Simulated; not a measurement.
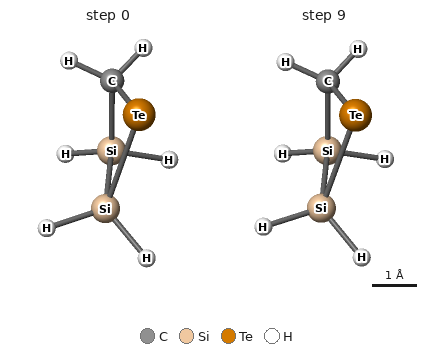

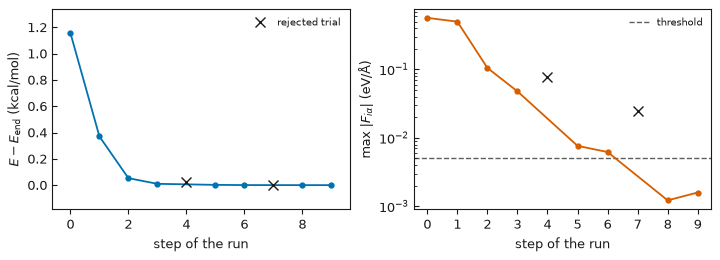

First and last geometry of a relaxation of CH$_{6}$Si$_{2}$Te, with the history of the run. A ball-and-stick model, seen from a free direction.

The start comes from PBE-D4/def2-SVP.

The calculation used RKS PBE0-D4/def2-TZVP.

Input
```yaml
crystal:
  periodic: [false, false, false]
  atoms:
    - {symbol: C, position_ang: [-1.114289, 0.732563, -0.718332]}
    - {symbol: Si, position_ang: [-0.471436, -0.937944, -0.047145]}
    - {symbol: Si, position_ang: [1.483922, 0.022747, 0.835518]}
    - {symbol: Te, position_ang: [0.788084, 1.883287, -0.763455]}
    - {symbol: H, position_ang: [-1.551713, 0.691690, -1.734949]}
    - {symbol: H, position_ang: [-1.813544, 1.250332, -0.034622]}
    - {symbol: H, position_ang: [-0.104952, -1.844016, -1.192805]}
    - {symbol: H, position_ang: [-1.437642, -1.673284, 0.850794]}
    - {symbol: H, position_ang: [1.489633, 0.430766, 2.287100]}
    - {symbol: H, position_ang: [2.814936, -0.607241, 0.520795]}
basis:
  gaussian: {orbitals: def2-TZVP}
hamiltonian: {xc: pbe0, dispersion: d4}
relax: {f_tol: 0.005, max_steps: 150}
```

Run as
```bash
dft run in.yaml --threads 4 --pin off --events-out ev --progress --plain --max-ram 10444MiB
```

Q: What do the curves and the structures tell?

A: It converged. After 7 accepted moves (9 points after the start) the energy has fallen by 1.16 kcal/mol. The largest force component goes from 0.57 to 0.0016 eV/Å. The line search rejected the trial steps at points 4, 7 of the run, counted from 0. The atom that moves furthest after the best rigid fit is Te4 (0.057 Å). Largest moves by element: Te 0.057 Å, H 0.040 Å, C 0.019 Å, Si 0.013 Å. Among the contacts that change: C1–Te4 2.224 → 2.179 Å, Si3–Te4 2.550 → 2.515 Å, C1–Si2 1.912 → 1.888 Å, Si2–Si3 2.351 → 2.332 Å.

Cost: a run of the PBE0-D4/def2-TZVP relaxation behind this (10 atoms in its input) took 34 s (wall time) on 4 threads of Arm Neoverse V2. The host was shared, so the time is rough. The program was a development build.
